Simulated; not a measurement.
**Alloy of MgO and CaO (10 of 32 Mg sites exchanged), 64 atoms**

Wanted: the relaxed alloy cell and its gap (PBEsol, HSE06 and r²SCAN).

Program: an electronic-structure code, PAW, plane waves. These are calculated values, not measurements.

**1. Starting point**

64 atoms (32 O, 22 Mg, 10 Ca); a = 8.772 Å, b = 8.772 Å, c = 8.772 Å, α = 90.00°, β = 90.00°, γ = 90.00°. All atoms were shaken off their sites by about 0.02 Å along each axis.

Steps to follow: (2) PBEsol cell relaxation at the single k point (½, ½, ½), on 7 threads of Arm Neoverse-V2; (3) HSE06 single point at the Γ point alone, on 7 threads of Arm Neoverse-V2; (4) r²SCAN single point at the Γ point alone, on 7 threads of Arm Neoverse-V2.

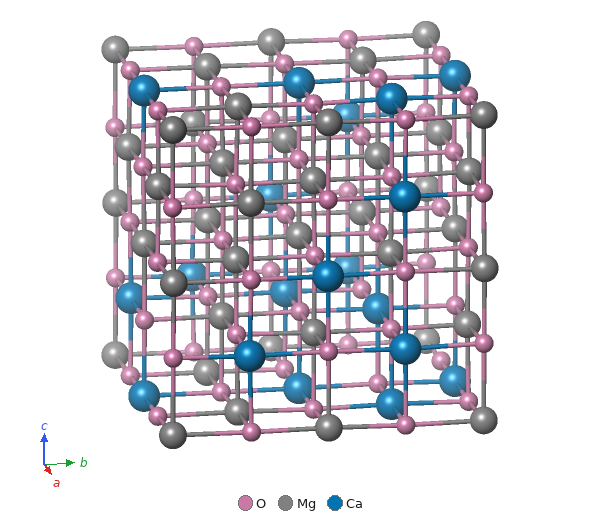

The starting cell, seen slightly off an axis (oxygen pink, magnesium grey, calcium blue). Atoms on faces are repeated.

**2. Relaxing cell and atoms with PBEsol**

File in.yaml:

```yaml
crystal:
  lattice:
    - [8.771789, 0.000000, 0.000000]
    - [0.000000, 8.771789, 0.000000]
    - [0.000000, 0.000000, 8.771789]
  atoms:
    - { symbol: O, position: [0.248801, 0.002266, 0.000021] }
    - { symbol: O, position: [0.246602, 0.001582, 0.502401] }
    - { symbol: O, position: [0.252572, 0.497578, 0.998201] }
    - { symbol: O, position: [0.247328, 0.502086, 0.503938] }
    - { symbol: O, position: [0.747156, 0.998547, 0.998712] }
    - { symbol: O, position: [0.746208, 0.997669, 0.502694] }
    - { symbol: O, position: [0.748586, 0.499204, 0.997745] }
    - { symbol: O, position: [0.751755, 0.503031, 0.500931] }
    - { symbol: O, position: [0.002581, 0.252587, 0.001451] }
    - { symbol: O, position: [0.004101, 0.251523, 0.500375] }
    - { symbol: O, position: [0.998831, 0.749679, 0.999272] }
    - { symbol: O, position: [0.996674, 0.748800, 0.500798] }
    - { symbol: O, position: [0.496777, 0.249093, 0.999557] }
    - { symbol: O, position: [0.500236, 0.253825, 0.497398] }
    - { symbol: O, position: [0.499063, 0.752808, 0.003870] }
    - { symbol: O, position: [0.502532, 0.751928, 0.498247] }
    - { symbol: O, position: [0.999577, 0.001193, 0.255096] }
    - { symbol: O, position: [0.998793, 0.999464, 0.747461] }
    - { symbol: O, position: [0.999628, 0.500910, 0.252446] }
    - { symbol: O, position: [0.003508, 0.498872, 0.750599] }
    - { symbol: O, position: [0.503076, 0.001021, 0.248960] }
    - { symbol: O, position: [0.498510, 0.997034, 0.750501] }
    - { symbol: O, position: [0.500273, 0.501815, 0.252302] }
    - { symbol: O, position: [0.497638, 0.498501, 0.749831] }
    - { symbol: O, position: [0.251130, 0.251399, 0.248337] }
    - { symbol: O, position: [0.251551, 0.249540, 0.748373] }
    - { symbol: O, position: [0.247629, 0.747236, 0.246002] }
    - { symbol: O, position: [0.249701, 0.745494, 0.748776] }
    - { symbol: O, position: [0.750646, 0.250965, 0.255026] }
    - { symbol: O, position: [0.750698, 0.248245, 0.746448] }
    - { symbol: O, position: [0.748632, 0.749508, 0.248291] }
    - { symbol: O, position: [0.749775, 0.750634, 0.746929] }
    - { symbol: Mg, position: [0.997219, 0.000919, 0.001930] }
    - { symbol: Mg, position: [0.998711, 0.003361, 0.500171] }
    - { symbol: Mg, position: [0.003340, 0.501310, 0.003930] }
    - { symbol: Mg, position: [0.500976, 0.001438, 0.499760] }
    - { symbol: Mg, position: [0.501275, 0.498570, 0.501410] }
    - { symbol: Mg, position: [0.250364, 0.248847, 0.000498] }
    - { symbol: Mg, position: [0.250182, 0.251572, 0.499868] }
    - { symbol: Mg, position: [0.247577, 0.750571, 0.995344] }
    - { symbol: Mg, position: [0.250499, 0.747405, 0.501272] }
    - { symbol: Mg, position: [0.748392, 0.256322, 0.001087] }
    - { symbol: Mg, position: [0.748993, 0.249217, 0.499761] }
    - { symbol: Mg, position: [0.751622, 0.746857, 0.498174] }
    - { symbol: Mg, position: [0.251474, 0.995900, 0.750453] }
    - { symbol: Mg, position: [0.250690, 0.500880, 0.749665] }
    - { symbol: Mg, position: [0.747515, 0.993898, 0.251429] }
    - { symbol: Mg, position: [0.745540, 0.001337, 0.751121] }
    - { symbol: Mg, position: [0.749841, 0.499902, 0.249059] }
    - { symbol: Mg, position: [0.753768, 0.497473, 0.747972] }
    - { symbol: Mg, position: [0.001516, 0.250789, 0.751659] }
    - { symbol: Mg, position: [0.503101, 0.250003, 0.250680] }
    - { symbol: Mg, position: [0.497875, 0.254482, 0.749663] }
    - { symbol: Mg, position: [0.504656, 0.751916, 0.751093] }
    - { symbol: Ca, position: [0.997563, 0.499935, 0.498791] }
    - { symbol: Ca, position: [0.499467, 0.000529, 0.999811] }
    - { symbol: Ca, position: [0.500144, 0.498764, 0.000970] }
    - { symbol: Ca, position: [0.749451, 0.750845, 0.002560] }
    - { symbol: Ca, position: [0.248157, 0.005728, 0.253969] }
    - { symbol: Ca, position: [0.250605, 0.502530, 0.251952] }
    - { symbol: Ca, position: [0.998142, 0.247349, 0.249907] }
    - { symbol: Ca, position: [0.997887, 0.748845, 0.248590] }
    - { symbol: Ca, position: [0.999504, 0.746904, 0.747847] }
    - { symbol: Ca, position: [0.504782, 0.752165, 0.250690] }
kpoints:
  mp_grid: { grid: [1, 1, 1], shift: [0.5, 0.5, 0.5] }
hamiltonian:
  xc: pbesol
scf:
  occupations: { method: fermi_dirac, width: 0.01 }
relax:
  f_tol: 0.03
  max_steps: 80
  escape_saddle: false
  adjacent_minimum: "off"
  cell: { fix: [shape] }
output:
  forces: true
  eigenvalues: true
  populations: true
```

What it wrote:

```text
Pseudopotentials: kind: paw
Functional definition: PBEsol
  exchange = pbesol_x
  correlation = pbesol_c
Crystal: 64 atoms, lattice volume = 674.939 Å³
Basis set: ecut = 420 eV, 13205 PW (Γ), exchange–correlation on 120×120×120 points (8 copies of the dense FFT grid, shifted against one another)
Bands: 320, of which v1, the nominal top of the filled ones, is band 256 counted from 1 (255 counted from 0)
Symmetry: 1 space group operations
Space group: P1 (ITA 1), of the structure as read, at distance tolerance 8.8e-5 Å
k-points: 1
Non-local potential: O, projectors of the file, l = 0: 2, l = 1: 2, l = 2: 1
Non-local potential: Mg, projectors of the file, l = 0: 3, l = 1: 2, l = 2: 1
Non-local potential: Ca, projectors of the file, l = 0: 3, l = 1: 2, l = 2: 2
PAW form: soft (Blöchl's): semilocal exchange-correlation on the pseudo side does not see the compensation charge
PAW frozen core: O, regenerated for the run's functional, and the local potential with it (the file was generated under x = pbe(κ = 0.804, μ = 0.2195149727645171), c = pbe(β = 0.06672455060314922))
PAW frozen core: Mg, regenerated for the run's functional, and the local potential with it (the file was generated under x = pbe(κ = 0.804, μ = 0.2195149727645171), c = pbe(β = 0.06672455060314922))
PAW frozen core: Ca, regenerated for the run's functional, and the local potential with it (the file was generated under x = pbe(κ = 0.804, μ = 0.2195149727645171), c = pbe(β = 0.06672455060314922))
PAW one-centre angular grid: O, 110 points (default); XC on 64 Gauss nodes
PAW one-centre angular grid: Mg, 110 points (default); XC on 64 Gauss nodes
PAW one-centre angular grid: Ca, 110 points (default); XC on 64 Gauss nodes
Initial density: superposition of atomic densities (neutral atoms: chi_scale 0, normalization atom), corrected by the library's trained network
Initial wavefunctions: pseudopotential atomic-orbital guess
Functional: x = pbesol(κ = 0.804, μ = 0.12345679012345678), c = pbesol(β = 0.046)
SCF iter   1: F=—  HF=-78041.744119 eV  |F-HF|=—  |Δ(HF+E_count)|=         —  Δρ=1.42e-2  dr2=1.12e0  ethr=1.77e-3  ⟨swp⟩=6.0  Hψ=1295  notcnv=0  defer=36
preconditioner: auto → Resta (q_TF=auto, 2.606 Å⁻¹)  ε∞=3.6  [insulator: Δε(μ)=6.022 eV  Ē_g=15.802 eV  σ=0.010 eV  W_gap=1.00  n_scr=202 (ndim 8)  ℏωp=25.4 eV  f_vac=0.000  D(μ)=0.00/eV (n_scr^D=0)  ε∞_Penn≈3.6]
SCF iter   2: F=—  HF=-78041.410443 eV  |F-HF|=—  |Δ(HF+E_count)|=   3.34e-1  Δρ=2.77e-3  dr2=2.55e-2  ethr=2.18e-4  ⟨swp⟩=2.0  Hψ=476  notcnv=0  defer=60
SCF iter   3: F=—  HF=-78041.405215 eV  |F-HF|=—  |Δ(HF+E_count)|=   5.23e-3  Δρ=1.24e-3  dr2=7.82e-3  ethr=4.99e-6  ⟨swp⟩=3.0  Hψ=371  notcnv=0  defer=60
SCF iter   4: F=—  HF=-78041.404322 eV  |F-HF|=—  |Δ(HF+E_count)|=   8.93e-4  Δρ=4.93e-4  dr2=1.36e-3  ethr=1.53e-6  ⟨swp⟩=2.0  Hψ=364  notcnv=0  defer=60
SCF iter   5: F=—  HF=-78041.404088 eV  |F-HF|=—  |Δ(HF+E_count)|=   2.34e-4  Δρ=1.50e-4  dr2=1.35e-4  ethr=2.65e-7  ⟨swp⟩=2.0  Hψ=416  notcnv=0  defer=60
SCF iter   6: F=—  HF=-78041.404059 eV  |F-HF|=—  |Δ(HF+E_count)|=   2.87e-5  Δρ=3.59e-5  dr2=9.00e-6  ethr=2.64e-8  ⟨swp⟩=2.0  Hψ=379  notcnv=0  defer=60
SCF iter   7: F=—  HF=-78041.399758 eV  |F-HF|=—  |Δ(HF+E_count)|=   4.30e-3  Δρ=2.32e-5  dr2=2.08e-6  ethr=1.76e-9  ⟨swp⟩=2.0  Hψ=576  notcnv=0  defer=60
SCF iter   8: F=—  HF=-78041.399758 eV  |F-HF|=—  |Δ(HF+E_count)|=   2.12e-7  Δρ=1.08e-5  dr2=3.09e-7  ethr=4.06e-10  ⟨swp⟩=2.0  Hψ=417  notcnv=0  defer=60
SCF iter   9: F=-78041.399758 eV  HF=-78041.399758 eV  |F-HF|=3.82e-8  |Δ(HF+E_count)|=   3.05e-7  Δρ=3.02e-6  dr2=4.60e-8  ethr=1.95e-11  ⟨swp⟩=14.0  Hψ=1827  notcnv=0
SCF 1 converged in 9 iterations: F = -78041.399758 eV  dr2 = 4.60e-8
relax step   1: F+E_penalty+E_count = -78041.39975805 eV  Δ(F+E_penalty+E_count) = +0.000e0 eV  max|allowed force component| = 1.790e0 eV/Å  Δτ_max = 0.0000 Å  P = +4.922 GPa  Ω = 674.939 Å³  fix = [alpha, beta, gamma, b/a, c/a]  reactions: b/a +0.234, c/a -0.217 GPa; alpha -0.035, beta +0.127, gamma +0.129 GPa/rad  (9 SCF iters, dr2 threshold 1.00e-7 eV, accepted)
[... 1 line left out ...]
relax step   2: F+E_penalty+E_count = -78044.44260990 eV  Δ(F+E_penalty+E_count) = -3.043e0 eV  max|allowed force component| = 5.986e-1 eV/Å  Δτ_max = 0.1168 Å  P = +0.069 GPa  Ω = 688.230 Å³  energy of the carried Pulay correction = -4.826e-2 eV  fix = [alpha, beta, gamma, b/a, c/a]  reactions: b/a +0.817, c/a -0.403 GPa; alpha +0.007, beta -0.178, gamma +0.033 GPa/rad  (7 SCF iters, dr2 threshol [...]
[... 2 lines left out ...]
relax step   5: F+E_penalty+E_count = -78045.24053467 eV  Δ(F+E_penalty+E_count) = +2.364e-3 eV  max|allowed force component| = 1.861e-3 eV/Å  Δτ_max = 0.0036 Å  P = +0.008 GPa  Ω = 688.312 Å³  energy of the carried Pulay correction = -4.855e-2 eV  fix = [alpha, beta, gamma, b/a, c/a]  reactions: b/a +0.835, c/a -0.180 GPa; alpha +0.025, beta -0.333, gamma -0.072 GPa/rad  (6 SCF iters, dr2 thresho [...]
[... 2 lines left out ...]
relax step   8: F+E_penalty+E_count = -78045.26943800 eV  Δ(F+E_penalty+E_count) = -5.180e-9 eV  max|allowed force component| = 1.278e-3 eV/Å  Δτ_max = 0.0000 Å  P = +0.003 GPa  Ω = 688.876 Å³  fix = [alpha, beta, gamma, b/a, c/a]  reactions: b/a +0.838, c/a -0.182 GPa; alpha +0.025, beta -0.331, gamma -0.071 GPa/rad  stress off target by 2.90e-3 GPa on what of the cell is left free  SCF on the ba [...]
SCF converged after 6 iterations
Free energy (F): -78045.269438 eV
Harris-Foulkes:  -78045.269438 eV  (|F-HF|=8.73e-11)
Internal energy: -78045.269438 eV  (E = F + TS)
E sigma→0 (E₀):  -78045.269438 eV
Fermi energy:    10.515163 eV
--- Per-component energies (eV) ---
  E_band       = -7481.036853
  E_kinetic    = 10165.877652
  E_local      = -45235.253018  (includes V_loc(G=0)·N_el)
  E_nonlocal   = 4295.333251
  E_hartree    = 15635.538802
  E_xc         = -4390.326729
  E_vxc        = -5607.475175  (∫ρ·V_xc dr)
  E_paw        = -19427.223735  (= ΣΔE_a)
  E_vpaw       = -2370.673972  (= ΣTr[D̂ρ^β])
  E_aug_tail   = 0.078226  (compensation charges beyond the density's cutoff)
  E_ewald      = -39092.906013
  E_core_change = 3.612126  (= ΣΔE_core)
  E_smearing   = -0.000000  (= −TS)
  E_closure    = -0.000000  (closes the sum)
  Σ components = -78045.269438   (vs F -78045.269438, Δ=0.00e0)
--- Forces (eV/Å), atoms counted from 1 ---
  atom   1  O      0.00023857    -0.00043725     0.00057091
  atom   2  O     -0.00011650    -0.00007778    -0.00046189
[... 1 atom left out ...]
  atom   4  O     -0.00051444    -0.00016671    -0.00055725
[... 2 atoms left out ...]
  atom   7  O     -0.00014941     0.00054137    -0.00003901
[... 5 atoms left out ...]
  atom  13  O      0.00006219    -0.00010972    -0.00059118
[... 2 atoms left out ...]
  atom  16  O      0.00007723    -0.00013868    -0.00060900
[... 6 atoms left out ...]
  atom  23  O     -0.00069798     0.00063644    -0.00045509
[... 3 atoms left out ...]
  atom  27  O      0.00007855    -0.00008589     0.00091535
[... 3 atoms left out ...]
  atom  31  O     -0.00020332    -0.00017766    -0.00053820
[... 33 atoms left out ...]
  max |Σ_I F_I| component: 5.30e-5 eV/Å
--- Stress (GPa, compression-positive) ---
       -0.652267       0.070842       0.330911
        0.070842       0.840497      -0.025188
        0.330911      -0.025188      -0.179534
  P = ⅓ Tr σ = 0.0029 GPa (0.029 kbar)
--- Band table (eV) ---
[... 1 line left out ...]
--- Relaxed structure (6 steps of the walk, 6 accepted, 2 SCFs on fresh bases) ---
  F+E_penalty+E_count = -78045.26943800 eV   max|allowed force component| = 1.278e-3 eV/Å   (the final SCF, on the basis selected at the relaxed cell)
  cell:  # Å, volume = 688.8764 Å³
    - [8.831756954333558, 1.1023363912023286e-143, 2.1405684983665553e-143]
    - [1.1023363912023286e-143, 8.831756954333558, -1.9659364931978525e-144]
    - [2.1405684983665553e-143, -1.9659364931978525e-144, 8.831756954333558]
  atoms:
    - { symbol: O, position: [0.23731503110190807, 0.0035104631653773283, -0.014805881751380305] }
    - { symbol: O, position: [0.25076109199297636, 0.001782663606027061, 0.5134826360532566] }
[... 62 atoms left out; the next input holds them all, rounded ...]
--- Löwdin populations: 64 sites ---
  site symbol       q [e]
     0      O      7.3422
     1      O      7.3473
[... 62 atoms left out ...]
  spilling = 0.013252 (of n_electrons = 512.000000)
```

It took 32 s on 7 threads of Arm Neoverse-V2, shared host; peak memory 1.4 GiB.

Recorded steps of the relaxation (solves on a freshly chosen basis count as rows, and their energies jump a little):

```tsv
accepted step	energy change (eV)	largest force component (eV/Å)	SCF cycles	pressure (GPa)
1	0.000	1.790	9	4.92
2	-3.043	0.599	7	0.07
3	-3.785	0.169	7	-0.76
4	-3.843	0.027	7	0.23
5	-3.841	0.002	6	0.01
6	-3.872	0.002	6	0.12
7	-3.870	0.001	5	0.00
8	-3.870	0.001	6	0.00
```

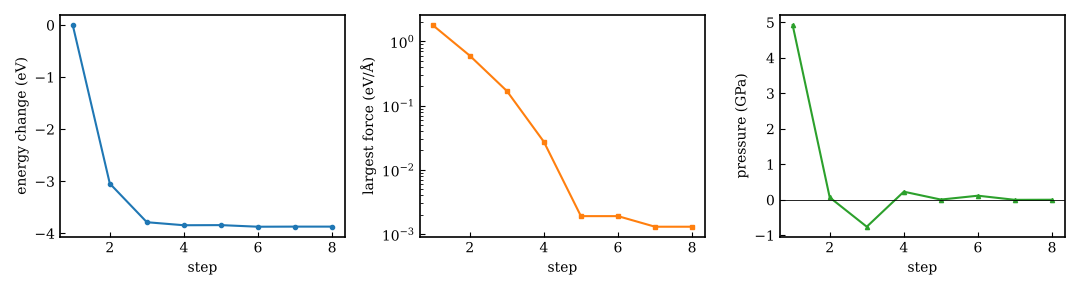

Energy, largest force component and pressure along the relaxation.

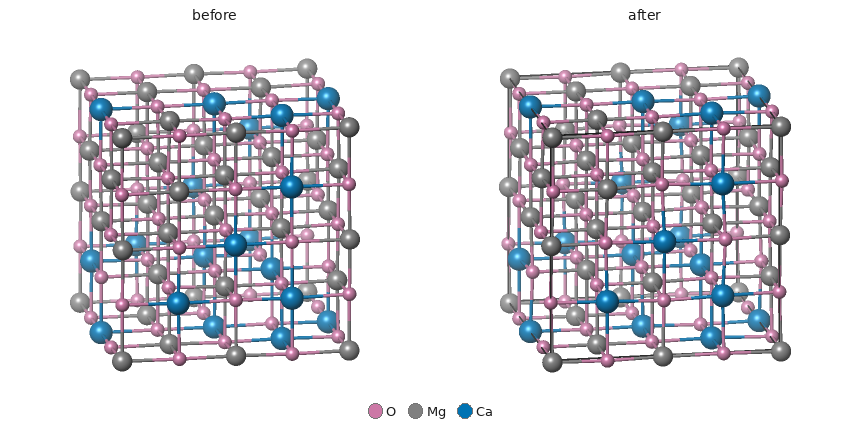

Before and after, at one scale.

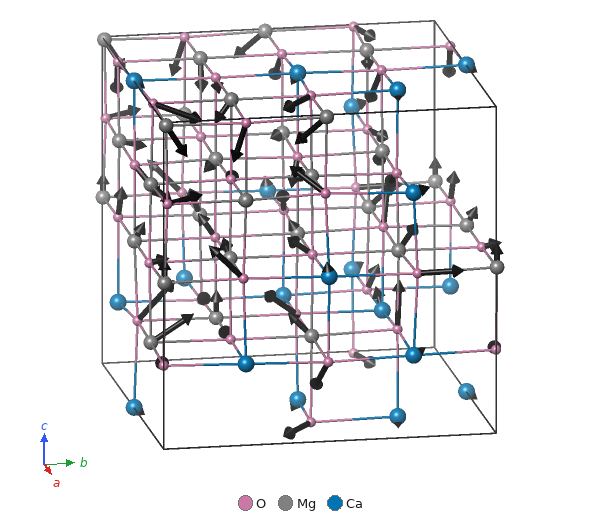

The relaxed cell; black arrows show the larger shifts of the atoms, drawn 9 times longer.

|  | before | after | change |
| --- | --- | --- | --- |
| a (Å) | 8.772 | 8.832 | +0.68 % |
| b (Å) | 8.772 | 8.832 | +0.68 % |
| c (Å) | 8.772 | 8.832 | +0.68 % |
| volume (Å³/atom) | 10.546 | 10.764 | +2.06 % |

Bonds in the relaxed cell, counted within a distance cut:

```tsv
pair	count	mean (Å)	spread (Å)	least	most
Ca–O	60	2.281	0.059	2.173	2.377
Mg–O	132	2.177	0.075	2.050	2.371
```

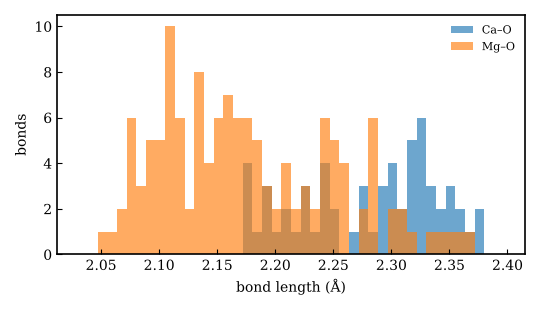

Spread of the bond lengths.

At the single k point (½, ½, ½) the filled levels end at 7.486 eV and the empty ones begin at 13.539 eV, a spacing of 6.05 eV.

(Part 1 of 2 ends here.)
